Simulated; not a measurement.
# Binding across the interface in h-BN/1T-TaS2 heterobilayer (59 atoms), part 2 of 3

Aim: the interaction energy between the two parts of h-BN/1T-TaS2 heterobilayer (59 atoms) and its distance dependence.

Kohn-Sham DFT, PBE+D3(BJ), PAW (set soft_2), plane waves.

The cell: 16 B, 16 N, 9 Ta and 18 S. The levels lack spin–orbit coupling.

So far. Step 2 (Single point at the start): The r.m.s. force at the start is 0.32 eV/Å. Step 3 (Relaxation): The relaxation converged after 4 steps, 0.212 eV below its start, with a largest force component of 0.015 eV/Å.

### 4. Single point at the relaxed geometry

One more single point at the end of the walk gives the fuller output and checks the residual forces.

input.yaml reads:

```yaml
crystal:
  lattice:
    - [10.048, 0.0, 0.0]
    - [-5.024, 8.70182, 0.0]
    - [0.0, 0.0, 18.37]
  atoms:
    - { symbol: B, position: [0.0833, 0.16698, 0.32535] }
    - { symbol: "N", position: [0.16658, 0.08364, 0.3232] }
    - { symbol: B, position: [0.08328, 0.41698, 0.32774] }
    - { symbol: "N", position: [0.16662, 0.33361, 0.3261] }
    - { symbol: B, position: [0.08325, 0.66706, 0.32703] }
    - { symbol: "N", position: [0.16657, 0.58371, 0.32774] }
    [... 47 atom lines left out ...]
    - { symbol: Ta, position: [0.34723, 0.52202, 0.59012] }
    - { symbol: S, position: [0.45891, 0.74415, 0.50624] }
    - { symbol: S, position: [0.56978, 0.63314, 0.67397] }
    - { symbol: Ta, position: [0.34737, 0.85433, 0.58988] }
    - { symbol: S, position: [0.45912, 0.07775, 0.50688] }
    - { symbol: S, position: [0.56977, 0.96651, 0.67375] }
kpoints:
  mp_grid: { grid: [3, 3, 1] }
hamiltonian:
  xc: pbe
  dispersion: d3bj
scf:
  occupations: { method: gaussian, width: 0.05 }
output:
  forces: true
  populations: true
  dos:
    method: { smearing: { sigma: 0.08 } }
    de: 0.1
    projected:
      site_lists:
        B: [B]
        "N": ["N"]
        S: [S]
        Ta: [Ta]
        layer_1: [0, 1, 2, 3, 4, 5, 6, 7, 8, 9, 10, 11, 12, 13, 14, 15, 16, 17, 18, 19, 20, 21, 22, 23, 24, 25, 26, 27, 28, 29, 30, 31]
        layer_2: [32, 33, 34, 35, 36, 37, 38, 39, 40, 41, 42, 43, 44, 45, 46, 47, 48, 49, 50, 51, 52, 53, 54, 55, 56, 57, 58]
  eigenvalues: true
  write_density: true
  write_potential: true
  volumetric_format: npy
```

Started as:

```sh
dft run input.yaml --threads 8 --pin off --max-ram 15872MiB --backend cpu --events-out ev --progress --plain --runs-dir out
```

Numbers of over 12 decimals in the logs are rounded to 6 here.

Log:

```text
[...]
Crystal: 59 atoms, lattice volume = 1606.197 Å³
Basis set: ecut = 420 eV, 31333 PW (Γ), exchange–correlation on 144×144×250 points (8 copies of the dense FFT grid, shifted against one another)
Bands: 236, of which v1, the nominal top of the filled ones, is band 177 counted from 1 (176 counted from 0)
Symmetry: 1 space group operations
[...]
k-points: 5 of 9 (time reversal used)
[...]
SCF iter   1: F=—  HF=-114346.147207 eV  |F-HF|=—  |Δ(HF+E_count)|=         —  Δρ=3.01e-3  dr2=8.79e-1  ethr=1.77e-3  ⟨swp⟩=7.6  Hψ=5734  notcnv=0  defer=143
[...]
SCF iter  10: F=-114346.056774 eV  HF=-114346.056774 eV  |F-HF|=1.67e-8  |Δ(HF+E_count)|=   5.41e-7  Δρ=1.41e-6  dr2=6.76e-8  ethr=2.83e-11  ⟨swp⟩=24.8  Hψ=11601  notcnv=0
SCF 1 converged in 10 iterations: F = -114346.056774 eV  dr2 = 6.76e-8
[...]
WARN: The output density's exchange-correlation potential varies sharply where the density is thin. Do not read a vacuum level from v_tot or v_xc, or from such a field of the output density. On a cell that repeats whose density bears no net charge and no dipole along the vacuum's axis use v_es (v_loc + v_h of the components); [...]
SCF converged after 10 iterations
Free energy (F): -114346.056774 eV
[...]
Internal energy: -114346.021020 eV  (E = F + TS)
E sigma→0 (E₀):  -114346.038897 eV
Entropy (-TS):   -0.035754 eV (-0.606 meV/atom)
Fermi energy:    1.891960 eV
[...]
--- Forces (eV/Å), atoms counted from 1 ---
  atom   1  B      0.00199878    -0.00604394    -0.00109076
  atom   2  N     -0.00158354     0.00676348     0.00453116
  atom   3  B     -0.00429945    -0.00000837     0.00504488
  atom   4  N     -0.00878225     0.00000527     0.00037663
  atom   5  B      0.00115209     0.00655101     0.00462101
  atom   6  N      0.01176718    -0.00404547     0.00029056
  atom   7  B      0.00393188    -0.00571415    -0.00022995
  atom   8  N     -0.01026251    -0.00622752     0.00254232
  atom   9  B     -0.00079694     0.00223884     0.00173380
  atom  10  N      0.00709018    -0.01149327     0.00558880
  atom  11  B      0.01004087     0.00201098    -0.00074604
  atom  12  N     -0.00076423     0.00137230     0.00805336
  atom  13  B     -0.00307630    -0.00608096     0.00043679
  atom  14  N     -0.00251259    -0.00191187     0.00323238
[...]
atom  58  S      0.00004095     0.00459701    -0.01603470
  atom  59  S     -0.00008866     0.00240816     0.00063745
  max |Σ_I F_I| component: 6.33e-5 eV/Å
--- Band table (eV; the first three rows and the last of 5) ---
[...]
--- Löwdin populations: 59 sites ---
  site symbol       q [e]
     0      B      2.5915
     1      N      5.3458
     2      B      2.5949
[...]
58      S      6.2051
  spilling = 0.008094 (of n_electrons = 353.000000)
```

Wall time 72 s (8 threads of Arm Neoverse V1, shared host); peak memory 7.6 GiB.

The program notes that the exchange-correlation potential is rough where the density is thin.

Numbers from this run:

| Property | Result |
| --- | --- |
| free energy | -114346.0568 eV |
| free energy per atom | -1938.0688 eV/atom |
| SCF cycles | 10 |
| r.m.s. force component | 0.00523 eV/Å |
| longest force | 0.01858 eV/Å |
| Fermi energy | 1.892 eV |
| levels partly filled by over 2 per cent | 6 |
| spilling of the projection | 0.008094 |

Löwdin charges by element (they lack the spilled electrons, 0.048 e an atom on average):

```
element  coordination  atoms  mean charge (e)  spread   least    most
      B           all     16            0.407  0.0015   0.405   0.411
      N           all     16           -0.346  2.0e-4  -0.346  -0.346
      S           all     18           -0.199  0.0056  -0.207  -0.189
     Ta           all      9            0.606  0.0041   0.599   0.611
```

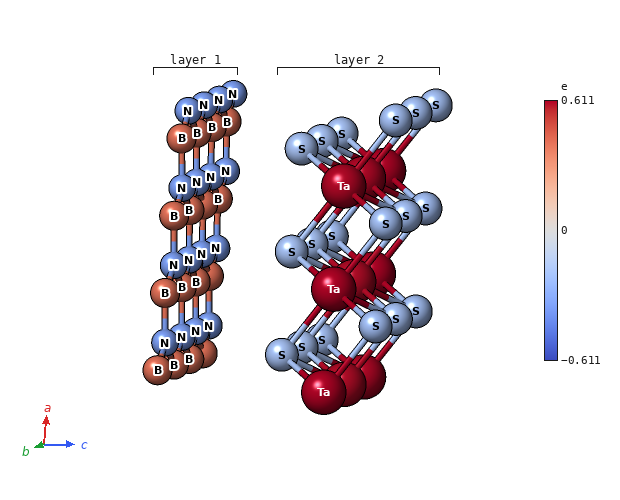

Atoms coloured by Löwdin charge.

By region:

```
 region  atoms  mean length of the force (eV/Å)
layer 1     32                            0.007
layer 2     27                            0.009
```

Density of states as counts of states in windows of 1 eV (from the Fermi level), total and the larger projections:

```
from (eV)  to (eV)  total  layer 2  layer 1   S p  Ta d   N p  B p
      -14      -13   17.1     17.1      0.0   0.4   2.0   0.0  0.0
      -13      -12   15.6     15.6      0.0   0.2   1.8   0.0  0.0
      -12      -10    0.0      0.0      0.0   0.0   0.0   0.0  0.0
      -10       -9    6.3      0.0      6.2   0.0   0.0   4.2  0.7
       -9       -8    9.7      0.0      9.6   0.0   0.0   6.2  1.8
       -8       -7    6.9      0.0      6.9   0.0   0.0   4.5  1.1
       -7       -6   15.6      5.3     10.2   3.1   1.4   6.6  2.3
       -6       -5   36.0     20.0     15.6  12.7   5.1  10.0  4.6
       -5       -4   36.1     21.9     13.7  15.0   5.7   9.1  4.3
       -4       -3   39.0     27.2     11.4  17.9   8.2   7.9  3.2
       -3       -2   32.9     21.8     10.6  18.1   2.9   8.0  2.6
       -2       -1   21.0     10.3     10.5   8.4   1.7   9.1  1.4
       -1        0    8.8      8.0      0.5   2.9   5.0   0.5  0.0
        0        1   13.5     13.0      0.1   3.8   9.1   0.0  0.0
        1        2   14.7     14.2      0.1   4.2   9.9   0.0  0.0
        2        3   15.9     15.5      0.1   1.8  13.0   0.0  0.0
        3        4   18.7     13.7      3.1   4.7   8.3   0.3  2.8
```

The curve was stored every 0.10 eV, coarse against its broadening of 0.08 eV, so these counts are rough.

Between -26 and -14 eV lie 35 more states.

The stored curve holds about 280 of the 353 electrons; the rest, give or take the few that broadening carries across the Fermi level, lie in deeper levels below its range.

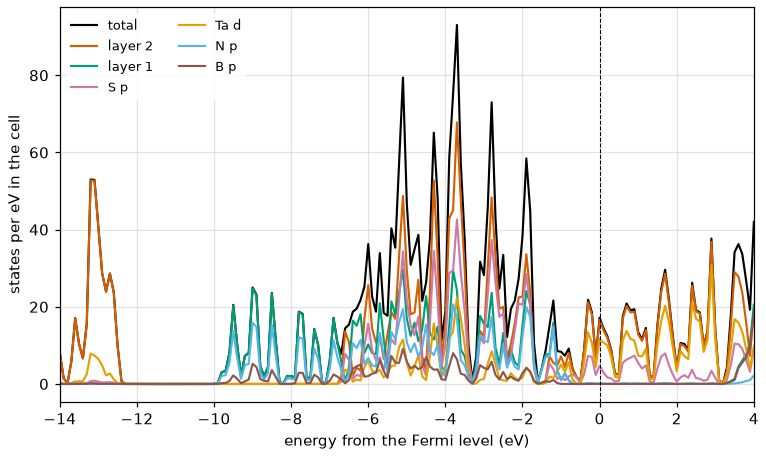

Total and projected density of states, with the broadening of the input.

The levels nearest the highest filled one (over half full), pooled over k-points and spins:

```
level less the highest filled one (eV)  occupation
                               -0.0011           2
                               -9.0e-4           2
                               -6.0e-4           2
                               -3.0e-4           2
                               -3.0e-4           2
                                     0           2
                                 0.225       0.761
                                 0.225       0.757
                                 0.225       0.754
                                 0.225       0.743
                                 0.225       0.743
                                 0.226       0.741
```

Planar average of the electrostatic potential energy along the normal, with the Fermi level as zero, after a running mean with a triangular window 4 Å wide at its base:

| height (Å) | potential energy (eV) |
| --- | --- |
| 0.0 | 5.04 |
| 0.7 | 5.03 |
| 1.5 | 5.01 |
| 2.2 | 5.00 |
| 2.9 | 4.94 |
| 3.7 | 4.43 |
| 4.4 | 1.33 |
| 5.1 | -3.58 |
| 5.9 | -7.22 |
| 6.6 | -5.22 |
| 7.3 | -1.25 |
| 8.1 | 0.35 |
| 8.8 | -2.46 |
| 9.4 | -5.95 |
| 10.1 | -9.29 |
| 10.9 | -10.68 |
| 11.6 | -9.01 |
| 12.3 | -5.50 |
| 13.1 | -1.02 |
| 13.8 | 2.46 |
| 14.5 | 4.45 |
| 15.3 | 5.02 |
| 16.0 | 5.08 |
| 16.8 | 5.07 |
| 17.5 | 5.06 |
| 18.2 | 5.04 |

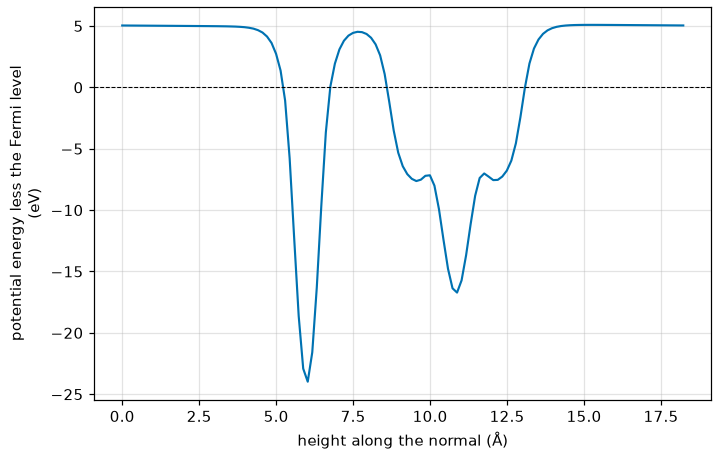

Planar average of the electrostatic potential energy; the dashed line is the Fermi level.

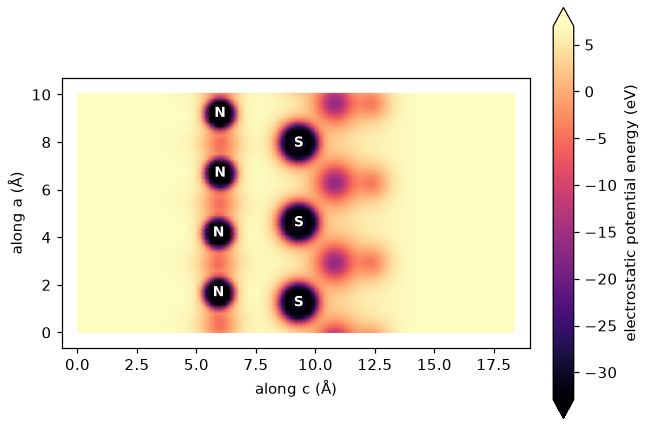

Electrostatic potential energy in the ca plane at fractional y = 0.078, with atoms of N and S within 0.2 Å of it. With pseudopotentials it is smooth inside the atoms' cores, unlike the true potential.

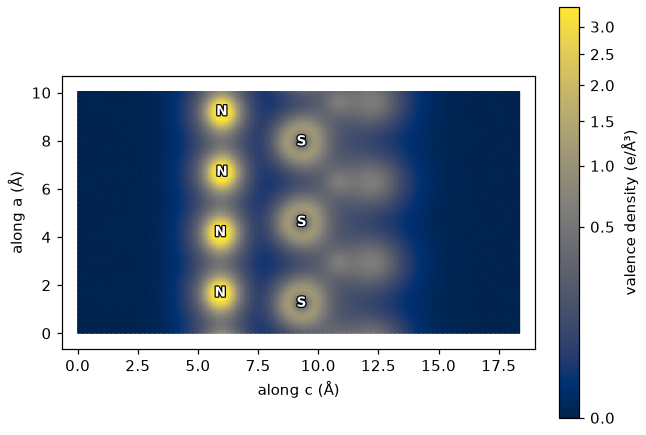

Valence density in the ca plane at fractional y = 0.078, with atoms of N and S within 0.2 Å of it. It is the smooth field of the valence electrons, not physical close to the nuclei. The colour scale is stretched toward low values.

Levels near the Fermi energy are neither full nor empty under the smearing, so no gap is quoted. Mean Löwdin charges: B +0.41, N -0.35, S -0.20, Ta +0.61 e (they miss 0.81 % of the electrons, so they add up to more than the cell's charge). Within 0.4 eV of the Fermi level the largest share is Ta d (70 % of the projected weight). The potential slopes across the vacuum by 0.018 eV/Å: the slab bears a dipole, and with periodic images along the normal there is no flat vacuum level to read.

### 5. The lower part alone

The lower part (layer 1) is solved alone, atoms held, in the same cell.

input.yaml reads:

```yaml
crystal:
  lattice:
    - [10.048, 0.0, 0.0]
    - [-5.024, 8.70182, 0.0]
    - [0.0, 0.0, 18.37]
  atoms:
    - { symbol: B, position: [0.0833, 0.16698, 0.32535] }
    - { symbol: "N", position: [0.16658, 0.08364, 0.3232] }
    - { symbol: B, position: [0.08328, 0.41698, 0.32774] }
    - { symbol: "N", position: [0.16662, 0.33361, 0.3261] }
    - { symbol: B, position: [0.08325, 0.66706, 0.32703] }
    - { symbol: "N", position: [0.16657, 0.58371, 0.32774] }
    [... 20 atom lines left out ...]
    - { symbol: B, position: [0.83316, 0.41695, 0.32786] }
    - { symbol: "N", position: [0.91657, 0.33363, 0.32818] }
    - { symbol: B, position: [0.83325, 0.66698, 0.32742] }
    - { symbol: "N", position: [0.91656, 0.58367, 0.32775] }
    - { symbol: B, position: [0.83329, 0.917, 0.32726] }
    - { symbol: "N", position: [0.91663, 0.83367, 0.32631] }
kpoints:
  mp_grid: { grid: [3, 3, 1] }
hamiltonian:
  xc: pbe
  dispersion: d3bj
scf:
  occupations: { method: gaussian, width: 0.05 }
output:
  forces: true
  eigenvalues: true
  write_density: true
  write_potential: true
  volumetric_format: npy
```

Log:

```text
[...]
Crystal: 32 atoms, lattice volume = 1606.197 Å³
Basis set: ecut = 420 eV, 31333 PW (Γ), exchange–correlation on 144×144×250 points (8 copies of the dense FFT grid, shifted against one another)
Bands: 96, of which v1, the nominal top of the filled ones, is band 64 counted from 1 (63 counted from 0)
Symmetry: 1 space group operations
[...]
k-points: 5 of 9 (time reversal used)
[...]
SCF iter   1: F=—  HF=-8681.277389 eV  |F-HF|=—  |Δ(HF+E_count)|=         —  Δρ=1.85e-3  dr2=2.36e-2  ethr=1.77e-3  ⟨swp⟩=15.8  Hψ=3875  notcnv=0  defer=38
[...]
SCF iter   8: F=-8681.291743 eV  HF=-8681.291743 eV  |F-HF|=2.60e-9  |Δ(HF+E_count)|=   1.53e-7  Δρ=2.08e-7  dr2=8.40e-10  ethr=1.84e-11  ⟨swp⟩=11.6  Hψ=3339  notcnv=0
SCF 1 converged in 8 iterations: F = -8681.291743 eV  dr2 = 8.40e-10
[...]
SCF converged after 8 iterations
an eigenvalue changed by more than its tolerance at an iteration that met the thresholds in force, so the SCF went on 1 time: the last check found none over its tolerance
Free energy (F): -8681.291743 eV
[...]
Internal energy: -8681.291743 eV  (E = F + TS)
E sigma→0 (E₀):  -8681.291743 eV
Fermi energy:    -1.584485 eV
[...]
--- Forces (eV/Å), atoms counted from 1 ---
  atom   1  B     -0.00285931    -0.00431028    -0.02128610
  atom   2  N     -0.01779396     0.00486601     0.07211462
  atom   3  B     -0.00665490     0.00091235    -0.04758297
  atom   4  N     -0.03147290     0.01697289     0.03710737
  atom   5  B      0.00185097     0.00185034    -0.03877566
  atom   6  N      0.00890168    -0.01436467     0.01359876
  atom   7  B      0.00019622    -0.00964969    -0.01228008
  atom   8  N     -0.00901142    -0.03432621     0.05437652
  atom   9  B     -0.00149791     0.00477596    -0.00022332
  atom  10  N      0.02611900    -0.01309099     0.06924974
  atom  11  B      0.00796426     0.00751614    -0.02400228
  atom  12  N      0.00106245     0.02465016     0.06211051
  atom  13  B     -0.00103564    -0.00733010    -0.03690454
  atom  14  N     -0.00480411     0.01124267     0.00938880
[...]
atom  31  B     -0.00228601    -0.00612727    -0.03035961
  atom  32  N     -0.01364156    -0.00796732     0.03208648
  max |Σ_I F_I| component: 1.40e-4 eV/Å
--- Band table (eV; the first three rows and the last of 5) ---
[...]
```

It took 26 s on 8 threads; peak memory 3.5 GiB.

### 6. The upper part alone

The upper part (layer 2) is solved alone in the same way.

input.yaml, the sections that differ from step 5:

```yaml
crystal:
  lattice:
    - [10.048, 0.0, 0.0]
    - [-5.024, 8.70182, 0.0]
    - [0.0, 0.0, 18.37]
  atoms:
    - { symbol: Ta, position: [0.68221, 0.18944, 0.5902] }
    - { symbol: S, position: [0.79248, 0.41134, 0.50655] }
    - { symbol: S, position: [0.90338, 0.29997, 0.67439] }
    - { symbol: Ta, position: [0.68114, 0.52259, 0.59001] }
    - { symbol: S, position: [0.79192, 0.74429, 0.50614] }
    - { symbol: S, position: [0.90329, 0.63336, 0.67393] }
    [... 15 atom lines left out ...]
    - { symbol: Ta, position: [0.34723, 0.52202, 0.59012] }
    - { symbol: S, position: [0.45891, 0.74415, 0.50624] }
    - { symbol: S, position: [0.56978, 0.63314, 0.67397] }
    - { symbol: Ta, position: [0.34737, 0.85433, 0.58988] }
    - { symbol: S, position: [0.45912, 0.07775, 0.50688] }
    - { symbol: S, position: [0.56977, 0.96651, 0.67375] }
# kpoints, hamiltonian, scf, output: as in step 5
```

Log:

```text
[...]
Crystal: 27 atoms, lattice volume = 1606.197 Å³
Basis set: ecut = 420 eV, 31333 PW (Γ), exchange–correlation on 144×144×250 points (8 copies of the dense FFT grid, shifted against one another)
Bands: 140, of which v1, the nominal top of the filled ones, is band 113 counted from 1 (112 counted from 0)
Symmetry: 1 space group operations
[...]
k-points: 5 of 9 (time reversal used)
[...]
SCF iter   1: F=—  HF=-105663.034578 eV  |F-HF|=—  |Δ(HF+E_count)|=         —  Δρ=1.16e-3  dr2=3.23e-2  ethr=1.77e-3  ⟨swp⟩=7.2  Hψ=3027  notcnv=0  defer=44
[...]
SCF iter   8: F=-105663.032552 eV  HF=-105663.032552 eV  |F-HF|=1.01e-8  |Δ(HF+E_count)|=   6.20e-8  Δρ=8.51e-7  dr2=2.95e-8  ethr=4.44e-11  ⟨swp⟩=21.8  Hψ=6412  notcnv=0
SCF 1 converged in 8 iterations: F = -105663.032552 eV  dr2 = 2.95e-8
[...]
SCF converged after 8 iterations
Free energy (F): -105663.032552 eV
[...]
Internal energy: -105662.996798 eV  (E = F + TS)
E sigma→0 (E₀):  -105663.014675 eV
Entropy (-TS):   -0.035755 eV (-1.324 meV/atom)
Fermi energy:    -0.088292 eV
[...]
--- Forces (eV/Å), atoms counted from 1 ---
  atom   1  Ta    -0.00162514     0.00690743     0.05104089
  atom   2  S     -0.00790822    -0.00868235    -0.05029656
  atom   3  S     -0.00034585     0.00093903    -0.00275453
  atom   4  Ta     0.00045940    -0.00202870     0.06771133
  atom   5  S      0.00674601     0.00726802    -0.05424256
  atom   6  S     -0.00290202    -0.00114665     0.00259820
  atom   7  Ta     0.00411798     0.00376226     0.05589146
  atom   8  S      0.00169340    -0.00650216    -0.05469001
  atom   9  S     -0.00622197     0.00094759    -0.00651380
  atom  10  Ta    -0.00033981     0.00485348     0.06769806
  atom  11  S      0.01194228    -0.00018741    -0.05795220
  atom  12  S     -0.00173327    -0.00108948    -0.00950002
  atom  13  Ta     0.00197863    -0.01489483     0.04623858
  atom  14  S     -0.00109495     0.02736313    -0.05159549
[...]
atom  26  S     -0.01826260     0.00680207    -0.05756840
  atom  27  S      0.00115944     0.00239040    -0.00020884
  max |Σ_I F_I| component: 1.37e-5 eV/Å
--- Band table (eV; the first three rows and the last of 5) ---
[...]
```

It took 28 s on 8 threads; peak memory 4.7 GiB; 3.6 min of CPU time.

The whole (-114346.057 eV) less the lower (-8681.292 eV) and the upper part (-105663.033 eV) leaves -1.732 eV.

### 7. Upper part moved by +0.3 Å

Moving the upper part rigidly maps the well in which it sits.

input.yaml reads:

```yaml
crystal:
  lattice:
    - [10.048, 0.0, 0.0]
    - [-5.024, 8.70182, 0.0]
    - [0.0, 0.0, 18.37]
  atoms:
    - { symbol: B, position: [0.0833, 0.16698, 0.32535] }
    - { symbol: "N", position: [0.16658, 0.08364, 0.3232] }
    - { symbol: B, position: [0.08328, 0.41698, 0.32774] }
    - { symbol: "N", position: [0.16662, 0.33361, 0.3261] }
    - { symbol: B, position: [0.08325, 0.66706, 0.32703] }
    - { symbol: "N", position: [0.16657, 0.58371, 0.32774] }
    [... 47 atom lines left out ...]
    - { symbol: Ta, position: [0.34723, 0.52202, 0.60645] }
    - { symbol: S, position: [0.45891, 0.74415, 0.52257] }
    - { symbol: S, position: [0.56978, 0.63314, 0.6903] }
    - { symbol: Ta, position: [0.34737, 0.85433, 0.60621] }
    - { symbol: S, position: [0.45912, 0.07775, 0.52321] }
    - { symbol: S, position: [0.56977, 0.96651, 0.69008] }
kpoints:
  mp_grid: { grid: [3, 3, 1] }
hamiltonian:
  xc: pbe
  dispersion: d3bj
scf:
  occupations: { method: gaussian, width: 0.05 }
output:
  forces: true
  eigenvalues: true
```

Log:

```text
[...]
Crystal: 59 atoms, lattice volume = 1606.197 Å³
Basis set: ecut = 420 eV, 31333 PW (Γ), exchange–correlation on 144×144×250 points (8 copies of the dense FFT grid, shifted against one another)
Bands: 236, of which v1, the nominal top of the filled ones, is band 177 counted from 1 (176 counted from 0)
Symmetry: 1 space group operations
[...]
k-points: 5 of 9 (time reversal used)
[...]
SCF iter   1: F=—  HF=-114345.987561 eV  |F-HF|=—  |Δ(HF+E_count)|=         —  Δρ=2.85e-3  dr2=7.72e-1  ethr=1.77e-3  ⟨swp⟩=7.6  Hψ=5719  notcnv=0  defer=145
[...]
SCF iter  10: F=-114345.912723 eV  HF=-114345.912723 eV  |F-HF|=1.74e-8  |Δ(HF+E_count)|=   5.77e-7  Δρ=1.54e-6  dr2=6.32e-8  ethr=2.83e-11  ⟨swp⟩=15.0  Hψ=4973  notcnv=0
SCF 1 converged in 10 iterations: F = -114345.912723 eV  dr2 = 6.32e-8
[...]
SCF converged after 10 iterations
Free energy (F): -114345.912723 eV
[...]
Internal energy: -114345.876968 eV  (E = F + TS)
E sigma→0 (E₀):  -114345.894846 eV
Entropy (-TS):   -0.035754 eV (-0.606 meV/atom)
Fermi energy:    1.853312 eV
[...]
--- Forces (eV/Å), atoms counted from 1 ---
  atom   1  B      0.00153453    -0.00658879     0.01280041
  atom   2  N     -0.01283769     0.00559684     0.06384794
  atom   3  B     -0.00375425     0.00011320     0.00063112
  atom   4  N     -0.02464471     0.01177473     0.04121245
  atom   5  B      0.00146570     0.00676342     0.00569420
  atom   6  N      0.00969041    -0.01142002     0.02687312
  atom   7  B      0.00228197    -0.00626584     0.01789209
  atom   8  N     -0.00948185    -0.02583916     0.05229709
  atom   9  B     -0.00119189     0.00299336     0.02489684
  atom  10  N      0.02005658    -0.01248507     0.06227303
  atom  11  B      0.01071361     0.00419363     0.01160257
  atom  12  N      0.00034903     0.01737336     0.05919833
  atom  13  B     -0.00058932    -0.00532807     0.00531098
  atom  14  N     -0.00431701     0.00674540     0.02585775
[...]
atom  58  S     -0.01126021     0.00594649    -0.09466966
  atom  59  S      0.00070813     0.00241670    -0.00219052
  max |Σ_I F_I| component: 2.79e-5 eV/Å
--- Band table (eV; the first three rows and the last of 5) ---
[...]
```

Run time: 38 s. Hardware: 8 threads; peak memory 7.5 GiB; 5.1 min of CPU time.

Upper part moved by +0.3 Å: the energy stands 0.144 eV above that of the reference.

### 8. Upper part moved by -0.3 Å

Another point of the curve.

Input and log are left out; they have the form of those shown for this kind of step.

Run time: 41 s. Hardware: 8 threads of Arm Neoverse V1, shared host; peak memory 7.5 GiB.

Upper part moved by -0.3 Å: the energy stands 0.246 eV above that of the reference.

(Part 2 of 3 ends here.)

[Logs are printed without paths, hosts, clocks, repeated set-up lines and the standing remarks that a program may print on its own settings, such as how far it seeks lower states.]

[Hosts, paths, dates, database ids (printed as entryN), source tags and the programs' standing remarks are cut or masked in the printed files.]
